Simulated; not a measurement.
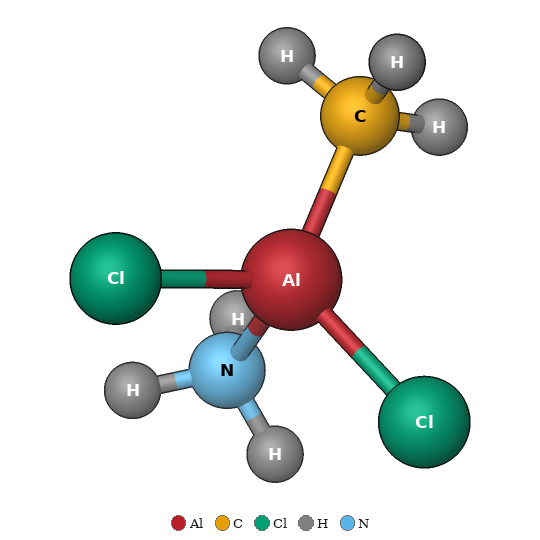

The computed geometry is a stationary point of PBE0-D4/def2-TZVP, a saddle point of order 1. Level of theory: RKS PBE0-D4/def2-TZVPP.

Computed properties:

The species is CH6AlCl2N.
- HOMO energy (Kohn–Sham orbital): −7.92 eV
- LUMO energy (Kohn–Sham orbital): −0.32 eV
- HOMO–LUMO gap: 7.60 eV

Cost: the PBE0-D4/def2-TZVPP run behind this (11 atoms in its input) needed 2.5 s of wall time on 8 threads of Arm Neoverse V1. The host was shared, so the time is rough. The program was a development build.
